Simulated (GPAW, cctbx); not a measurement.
## Rb2ScSe2: deformation density and structure factors from DFT

Aim: compute the bonding part of the density of Rb2ScSe2, find which reflections carry it, and see how it biases an ordinary refinement.

The start was made by putting kin elements into a known structure type; the compound need not exist, or be stable, in this form. All numbers below are calculated.

**1. Find the equilibrium geometry**

The density hangs on the geometry, so cell and atoms are relaxed first, with the symmetry held. The cutoff is set higher than for the density because stress converges slowly with plane waves.

Settings: GPAW 26.7.0, PBE, 570 eV, 3×3×3 k-points, Fermi–Dirac width 0.05 eV, BFGS to 0.03 eV/Å.

```text
cell
1.0
     0.000000000    0.000000000    6.551000000
     7.583000000    0.000000000    0.000000000
    -3.791500000    7.032000000   -3.275500000
Rb Se Sc
4 4 2
Direct
0.651400000 0.816400000 0.302800000
0.348600000 0.183600000 0.697200000
0.848600000 0.513600000 0.697200000
0.151400000 0.486400000 0.302800000
0.397000000 0.709000000 0.794000000
0.603000000 0.291000000 0.206000000
0.103000000 0.915000000 0.206000000
0.897000000 0.085000000 0.794000000
0.750000000 0.000000000 0.000000000
0.250000000 0.000000000 0.000000000
```

```console
$ OMP_NUM_THREADS=1 mpirun -n 4 gpaw python run.py > gpaw.log
```

```text
BFGS:    0      -39.001916        0.463171
BFGS:    1      -39.015777        0.431250
BFGS:    2      -39.074441        0.186014
BFGS:    3      -39.077715        0.159474
...
BFGS:   19      -39.151104        0.052145
BFGS:   20      -39.152027        0.033084
BFGS:   21      -39.152394        0.022247
cell  6.8152 7.7425 8.6397  116.62 113.23 90.00
volume 365.750 A^3, largest force 0.009 eV/A, largest stress 0.10 GPa
```

After 21 steps the volume has changed by +4.7 % and the energy by -0.150 eV; the largest stress left is 0.10 GPa. It took 19 min on 4 cores of Arm Neoverse V1 (shared host), peak memory 1.8 GiB.

Relaxed structure: Ibam (no. 72), a = 7.7425 Å, b = 13.8630 Å, c = 6.8152 Å, α = 90.00°, β = 90.00°, γ = 90.00°.

```csv
atom,mult.,x,y,z
Rb1,8,0.6464,0.1507,1/2
Se1,8,0.3068,0.4000,0
Sc1,4,0,0,3/4
```

**2. The all-electron density**

X-rays see the whole electron density, so the PAW density is rebuilt with its core regions. Subtracting spherical free atoms from the same code cancels the cores and leaves the deformation density Δρ, the part due to bonding.

Settings: PBE, 450 eV, 3×3×3 k-points, Fermi–Dirac width 0.05 eV; primitive cell of 10 atoms.

```console
$ OMP_NUM_THREADS=1 mpirun -n 4 gpaw python run.py > gpaw.log
```

```text
|iter:   1|       0s |  -41.165206 | +0.55 |       |
|iter:   2|       3s |  -40.760000 | -0.47 | -1.14 |
|iter:   3|       6s |  -39.070673 | +0.08 | -1.19 |
...
|iter:  16|      46s |  -39.080068c| -6.90 | -6.13c|
|iter:  17|      49s |  -39.080068c| -7.35 | -6.27c|
|iter:  18|      51s |  -39.080068c| -7.82c| -6.44c|
```

```text
gpts.py:43: UserWarning: Initial realspace grid (35,40,45) inconsistent with symmetries.
gpts.py:43: UserWarning: Initial realspace grid (35,40,45) inconsistent with symmetries.
gpts.py:43: UserWarning: Initial realspace grid (35,40,45) inconsistent with symmetries.
gpts.py:43: UserWarning: Initial realspace grid (35,40,45) inconsistent with symmetries.
gpts.py:70: UserWarning: Using symmetrized grid: (45,40,45).
gpts.py:70: UserWarning: Using symmetrized grid: (45,40,45).
gpts.py:70: UserWarning: Using symmetrized grid: (45,40,45).
gpts.py:70: UserWarning: Using symmetrized grid: (45,40,45).
grid (90, 80, 90)  electrons 326.000  moved by bonding 2.265 e
deformation density beyond 0.5 A of the nuclei: max 0.229, min -0.146 e/A^3
atom        x       y       z   Voronoi charge  moment
Rb1    0.6507  0.7970  0.3013      0.331       0.00
Rb2    0.3493  0.2030  0.6987      0.331       0.00
Rb3    0.8493  0.4957  0.6987      0.330       0.00
Rb4    0.1507  0.5043  0.3013      0.330       0.00
Se5    0.4000  0.7069  0.8001     -0.399       0.00
Se6    0.6000  0.2931  0.1999     -0.399       0.00
Se7    0.1000  0.9068  0.1999     -0.399       0.00
Se8    0.9000  0.0932  0.8001     -0.399       0.00
Sc9    0.7500  0.0000  0.0000      0.137       0.00
Sc10   0.2500  0.0000  0.0000      0.137       0.00
mean inner potential of superposed free atoms 11.956 V
total magnetic moment 0.000 muB
```

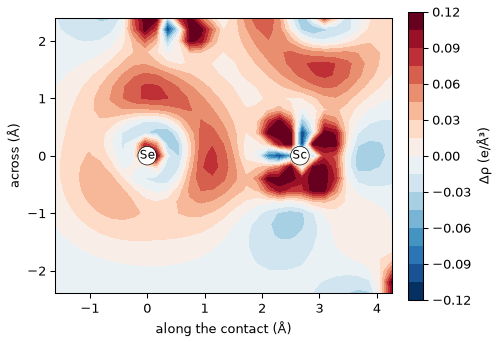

Deformation density in a plane through the shortest contact of the Se atom at the origin; red gains electrons, blue loses them.

Se gains most (-0.40 e) and Rb loses most (+0.33 e), as electronegativity suggests. Such charges fall far short of formal ones, since overlapping free atoms already put density on their neighbours. Along the shortest contact from the Se atom at the map's origin, Se–Sc at 2.66 Å, Δρ is +0.07 e/Å³ at the midpoint and highest, +0.08, 1.05 Å from Se (points within 0.5 Å of a nucleus left out): a modest build-up. Point values carry grid noise of about 0.01 e/Å³. The run needed 18 iterations, 64 s.

**3. From the density to structure factors**

The Fourier components of Δρ, added to those of the free atoms, give the static X-ray structure factors; the Mott–Bethe relation turns them into the Fourier components V of the potential that fast electrons feel.

```text
static structure factors of the conventional cell: F in electrons, V (Mott-Bethe) in volts
   h  k  l      d  |F| table  |F| free   |F| DFT   change   |V| free  |V| DFT  change %
   0  2  0  6.9315    69.197    69.240    70.508    1.269     1.537    1.156    -24.8
   1  1  0  6.7597    51.635    51.667    52.838    1.171     1.273    0.938    -26.3
   1  2  1  4.1161    18.365    18.262    20.312    2.050     0.080    0.137     70.7
   1  3  0  3.9680   195.327   195.449   195.642    0.194     3.012    2.993     -0.6
   2  0  0  3.8712   182.153   182.159   183.575    1.416     1.684    1.551     -7.9
   0  4  0  3.4657   327.256   327.382   328.378    0.996     3.388    3.313     -2.2
   0  0  2  3.4076   422.241   422.406   424.105    1.699     4.481    4.358     -2.8
   2  2  0  3.3798    33.490    33.432    33.256   -0.176     0.850    0.862      1.5
   2  1  1  3.2711   286.901   286.964   287.651    0.688     3.306    3.260     -1.4
   0  2  2  3.0580    72.974    72.844    72.743   -0.102     1.219    1.225      0.5
   1  1  2  3.0428    88.157    88.030    87.903   -0.127     1.384    1.391      0.5
   1  4  1  2.8693   240.761   240.860   241.376    0.515     2.616    2.590     -1.0
   2  3  1  2.7208   206.817   206.931   207.417    0.486     2.195    2.172     -1.0
   1  5  0  2.6103    17.894    18.079    17.822   -0.257     0.137    0.126     -8.0
```

The largest X-ray change is +2.05 e on 121, 11.2 % of |F|. For electrons V goes as (Z − F)/g², so a change of F counts against Z − F, which is small at low angle and wherever the atoms' terms cancel: |V| of 110 moves by -26.3 % (1.27 to 0.94 V) against +2.3 % in |F|. The tabulated Hartree–Fock atoms differ from the free DFT atoms by up to 0.19 e, so the choice of reference atom matters too.

**4. The functional ladder**

The same geometry is run with other functionals, to see whether the bonding signal is larger than the spread between approximations. Free atoms are LDA for LDA and PBE otherwise. Any other changed setting is in the row's label.

```csv
run,ΔF 121 (e),ΔF 002 (e),ΔF 200 (e),q(Se) (e),moved (e),time
PBE,+2.050,+1.699,+1.416,-0.399,2.265,64 s
LDA,+1.916,+1.530,+1.299,-0.374,2.105,55 s
revPBE,+2.128,+1.839,+1.515,-0.420,2.437,59 s
```

At the base's settings ΔF(121) spans +1.916 to +2.128 e, a spread of 10 % of the PBE value; over the three listed reflections the spread is at most 18 %, so sign and size hold across the functionals. Times are from shared hosts.

**5. Refining ordinary atoms against data with bonding**

Routine crystallography fits spherical atoms. To see the bias, intensities are simulated from tabulated atoms plus the DFT change ΔF, so that bonding alone can misfit (11800 reflections of the full sphere, merged to the counts below, to 0.5 Å, 1.5 % proportional noise plus counting noise, assumed isotropic U as listed, Δρ smeared by the mean U) and refined with cctbx over different ranges.

```
                    range  data      R1  GooF  U Rb1 (true 0.0036)  U Se1 (true 0.0037)  U Sc1 (true 0.0044)  largest shift (Å)  Δρ max, min (e/Å³)
                 all data  1622  0.0056  0.99               0.0036               0.0037               0.0044             0.0001         0.27, -0.28
 low resolution, d > 0.84   358  0.0045  1.13               0.0036               0.0036               0.0045             0.0001         0.12, -0.17
     high order, d < 0.75  1123  0.0063  0.94               0.0036               0.0037               0.0044             0.0001         0.22, -0.20
occupancies free, d > 0.7   607  0.0048  1.06               0.0036               0.0036               0.0046             0.0001         0.15, -0.16
```

With all data GooF is 0.99, so at this noise the bonding hardly shows; the top residual peak, near noise level, lies 0.58 Å from Sc and 2.27 Å from Se. No U is off by more than 3 s.u. at low resolution. With Rb1 held at 1 and the scale free, the other occupancies refine to Se1 1.000(0.001) and Sc1 1.004(0.002), within three s.u. of full.

**6. Answer**

Bonding moves 2.27 e in the primitive cell of Rb2ScSe2 and changes the structure factors of the conventional cell in the table above by at most 2.05 e (121, 11.2 %). The shortest bond, Se–Sc, has Δρ = +0.07 e/Å³ at its midpoint. At the base's settings ΔF(121) spans +1.916 to +2.128 e, a spread of 10 % of the PBE value; over the three listed reflections the spread is at most 18 %, so sign and size hold across the functionals. With all data GooF is 0.99, so at this noise the bonding hardly shows. Limits: static density, frozen cores, no spin–orbit coupling.

[Outputs are excerpts: Python notices, other lines and further rows are left out; steps that failed or that the build refused (PBEsol, TPSS) are not shown.]

[Logs are printed without paths, hosts, clocks, repeated set-up lines and the standing remarks that a program may print on its own settings, such as how far it seeks lower states.]
